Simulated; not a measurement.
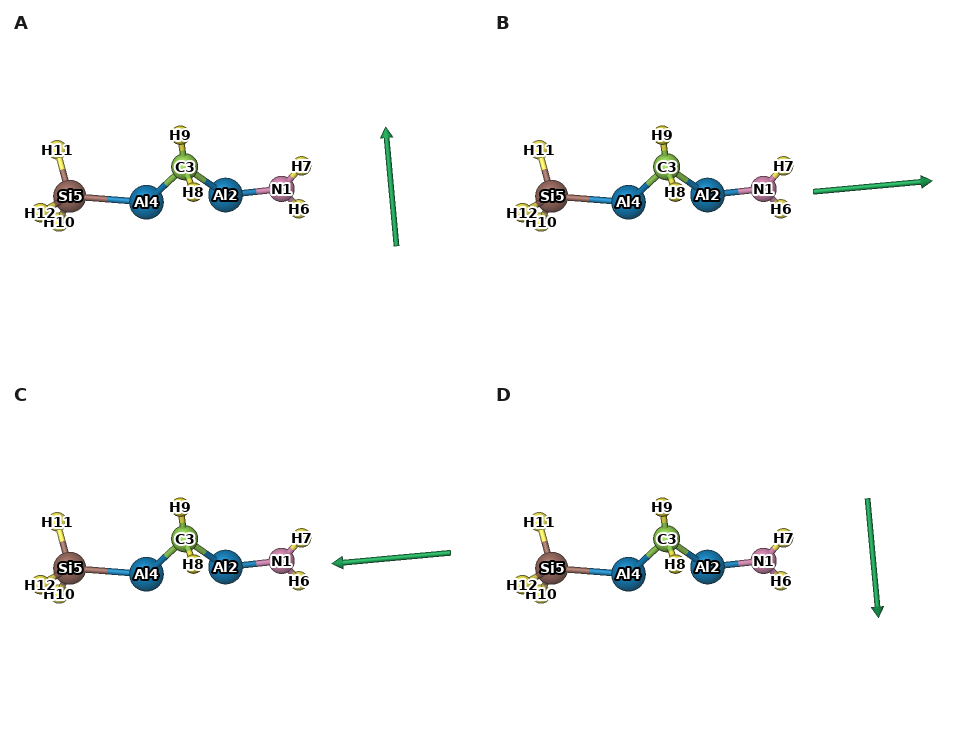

The same molecule four times, each with an arrow. The geometry was computed by an optimisation with PBE-D4/def2-SVP. No frequency run is at hand to confirm it as a minimum. Level of theory: RKS PBE-D4/def2-SVP.

> Which arrow points along the dipole moment, from the negative to the positive end?

B. The dipole moment is 2.30 D; it points from the side of H12 to the side of H7 (the outermost atoms at the two ends).

Timing: a run of the calculation behind this (12 atoms in its input) took 20 s of wall time on 4 threads of Arm Neoverse V2. The host was shared, and the program was a development build.
